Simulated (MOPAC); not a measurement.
Single-point calculation of GaNH4O (charge +1)

The run: single-point calculation of GaNH4O, charge +1, multiplicity 2. Method and program: PM6, unrestricted (MOPAC 23.2.5).

The geometry was optimised with PM6.

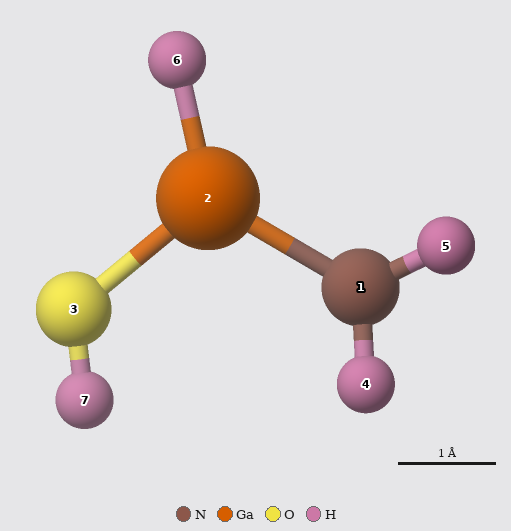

*The structure (ball-and-stick view, seen on its broad side; atoms are numbered from 1 in the order of the input). Sticks mark near contacts.*

Bond lengths as drawn: Ga–H 1.46 Å, Ga–N 1.83 Å, Ga–O 1.81 Å, H–N 1.01 Å and H–O 0.95 Å.

Input file (job.mop)
```
PM6 UHF CHARGE=1 DOUBLET DISP 1SCF AUX(PRECISION=9) THREADS=1
PM6 energy

N -1.144320 1 0.010862 1 -0.296947 1
Ga 0.373036 1 0.002670 1 0.721375 1
O 1.824148 1 -0.198124 1 -0.335246 1
H -1.132376 1 0.087911 1 -1.300742 1
H -2.042874 1 0.276881 1 0.075335 1
H 0.602570 1 0.009061 1 2.167469 1
H 1.767586 1 -0.261171 1 -1.276524 1
```

Machine: 1 thread of Arm Neoverse N1, 90 GiB of memory available, shared host.

Launched with:
```bash
mopac job.mop
```

Output
```
MOPAC v23.2.5
PM6 CALCULATION RESULTS

 *  PM6        - The PM6 Hamiltonian to be used
 *  DOUBLET    - SPIN STATE DEFINED AS A DOUBLET
 *  UHF        - UNRESTRICTED HARTREE-FOCK CALCULATION
 *
 *
 *
 *                 CHARGE ON SYSTEM = +1
 *
 *
 *
 *  1SCF       - DO 1 SCF AND THEN STOP
 *  THREADS=1  - MULTI-THREADING NOT USED
 *  AUX        - OUTPUT AUXILIARY INFORMATION
 *  DISP       - PRINT DISPERSION AND HYDROGEN BOND ENERGIES
PM6 UHF CHARGE=1 DOUBLET DISP 1SCF AUX(PRECISION=9) THREADS=1
 PM6 energy

   ATOM   CHEMICAL          X               Y               Z
  NUMBER   SYMBOL      (ANGSTROMS)     (ANGSTROMS)     (ANGSTROMS)

     1       N         -1.14432000  *   0.01086200  *  -0.29694700  *
     2      Ga          0.37303600  *   0.00267000  *   0.72137500  *
     3       O          1.82414800  *  -0.19812400  *  -0.33524600  *
     4       H         -1.13237600  *   0.08791100  *  -1.30074200  *
     5       H         -2.04287400  *   0.27688100  *   0.07533500  *
     6       H          0.60257000  *   0.00906100  *   2.16746900  *
     7       H          1.76758600  *  -0.26117100  *  -1.27652400  *

          CARTESIAN COORDINATES

    NO.       ATOM           X           Y           Z

     1         N         -1.1443      0.0109     -0.2969
     2        Ga          0.3730      0.0027      0.7214
     3         O          1.8241     -0.1981     -0.3352
     4         H         -1.1324      0.0879     -1.3007
     5         H         -2.0429      0.2769      0.0753
     6         H          0.6026      0.0091      2.1675
     7         H          1.7676     -0.2612     -1.2765

           Empirical Formula: H4 N O Ga  =     7 atoms

      MOLECULAR POINT GROUP   :   C1

 DOUBLET STATE CALCULATION

          UHF CALCULATION, NO. OF ALPHA ELECTRONS =    9
                           NO. OF BETA  ELECTRONS =    8

 -------------------------------------------------------------------------------
 PM6 UHF CHARGE=1 DOUBLET DISP 1SCF AUX(PRECISION=9) THREADS=1
 PM6 energy

     1SCF WAS SPECIFIED, SO BFGS WAS NOT USED
     SCF FIELD WAS ACHIEVED

                              PM6 CALCULATION

          FINAL HEAT OF FORMATION =        174.16063 KCAL/MOL =     728.68808 KJ/MOL

          TOTAL ENERGY            =     -13284.19226 KCAL/MOL = ELECTRONIC ENERGY + CORE-CORE REPULSION
          ENERGY OF ATOMS         =      13458.35289 KCAL/MOL
                              SUM =        174.16063 KCAL/MOL
          DISPERSION ENERGY       =          0.00000 KCAL/MOL
                              SUM =        174.16063 KCAL/MOL = FINAL HEAT OF FORMATION

          TOTAL ENERGY            =       -576.05710 EV
          ELECTRONIC ENERGY       =      -1330.78218 EV
          CORE-CORE REPULSION     =        754.72508 EV
          COSMO AREA              =         93.94 SQUARE ANGSTROMS
          COSMO VOLUME            =         75.54 CUBIC ANGSTROMS

          IONIZATION POTENTIAL    =         17.092873 EV
          ALPHA SOMO LUMO (EV)    =        -17.417 -6.156
          BETA  SOMO LUMO (EV)    =        -17.093 -8.836
          NO. OF ALPHA ELECTRONS  =          9
          NO. OF BETA  ELECTRONS  =          8
          MOLECULAR WEIGHT        =        103.7727         POINT GROUP:  C1

          MOLECULAR DIMENSIONS (Angstroms)

            Atom       Atom       Distance
            H     7    H     5     4.07880
            H     6    H     4     3.84873
            O     3    N     1     0.16741

          SCF CALCULATIONS        =          1

          WALL-CLOCK TIME         =      0.016 SECONDS
          COMPUTATION TIME        =      0.012 SECONDS

   ATOM   CHEMICAL          X               Y               Z
  NUMBER   SYMBOL      (ANGSTROMS)     (ANGSTROMS)     (ANGSTROMS)

     1       N         -1.14432000  *   0.01086200  *  -0.29694700  *
     2      Ga          0.37303600  *   0.00267000  *   0.72137500  *
     3       O          1.82414800  *  -0.19812400  *  -0.33524600  *
     4       H         -1.13237600  *   0.08791100  *  -1.30074200  *
     5       H         -2.04287400  *   0.27688100  *   0.07533500  *
     6       H          0.60257000  *   0.00906100  *   2.16746900  *
     7       H          1.76758600  *  -0.26117100  *  -1.27652400  *

                             CARTESIAN COORDINATES

   1    N       -1.144320000     0.010862000    -0.296947000
   2   Ga        0.373036000     0.002670000     0.721375000
   3    O        1.824148000    -0.198124000    -0.335246000
   4    H       -1.132376000     0.087911000    -1.300742000
   5    H       -2.042874000     0.276881000     0.075335000
   6    H        0.602570000     0.009061000     2.167469000
   7    H        1.767586000    -0.261171000    -1.276524000

           Empirical Formula: H4 N O Ga  =     7 atoms

      MOLECULAR POINT GROUP   :   C1

          ALPHA EIGENVALUES
 -38.54400 -34.35209 -25.81326 -25.18372 -22.93933 -21.01794 -19.68064 -18.00568
 -17.41745  -6.15644  -5.63269  -3.81101  -2.30789  -1.38187  -0.77158   0.82039

           BETA EIGENVALUES
 -36.34645 -34.10242 -25.52173 -24.51296 -22.50259 -19.49167 -17.84857 -17.09287
  -8.83638  -5.54282  -5.08479  -3.65426  -1.81869  -1.11000  -0.57160   0.86321

              NET ATOMIC CHARGES AND DIPOLE CONTRIBUTIONS

  ATOM NO.   TYPE          CHARGE      No. of ELECS.   s-Pop       p-Pop
    1          N          -0.003221        5.0032     1.49557     3.50765
    2         Ga           0.347261        2.6527     1.24157     1.41117
    3          O          -0.463640        6.4636     1.75768     4.70596
    4          H           0.264223        0.7358     0.73578
    5          H           0.273337        0.7267     0.72666
    6          H           0.248420        0.7516     0.75158
    7          H           0.333620        0.6664     0.66638
 DIPOLE           X         Y         Z       TOTAL
 POINT-CHG.    -5.766     0.639    -0.929     5.875
 HYBRID        -0.593     0.061    -1.705     1.806
 SUM           -6.359     0.700    -2.634     6.918

          ATOMIC ORBITAL ELECTRON POPULATIONS

     Atom    s        px        py        pz
    1  N   1.49557   1.26825   0.99339   1.24602
    2 Ga   1.24157   0.43451   0.23081   0.74585
    3  O   1.75768   1.55810   1.77080   1.37705
    4  H   0.73578
    5  H   0.72666
    6  H   0.75158
    7  H   0.66638

                    (SZ)    =    0.500000
                    (S**2)  =    0.766114

          ATOMIC ORBITAL SPIN POPULATIONS

    Atom   Total    s     px     py     pz
         Atomic
    1  N  1.1235  0.065  0.090  0.913  0.056
    2 Ga -0.0739 -0.006 -0.031 -0.023 -0.014
    3  O  0.0635  0.003 -0.010  0.066  0.004
    4  H -0.0510 -0.051
    5  H -0.0504 -0.050
    6  H -0.0074 -0.007
    7  H -0.0042 -0.004

 *                    *
 * JOB ENDED NORMALLY *
 *                    *

 TOTAL JOB TIME:             0.02 SECONDS

 == MOPAC DONE ==
```

Key numbers

```tsv
quantity	value
outcome	converged
total energy	−21.169708 hartree
dispersion energy	0.000000 hartree
heat of formation	174.16 kcal/mol
basis functions	16
⟨S²⟩	0.766
peak memory	0.088 GiB
```

Remarks

MOPAC's energies along a path are heats of formation.
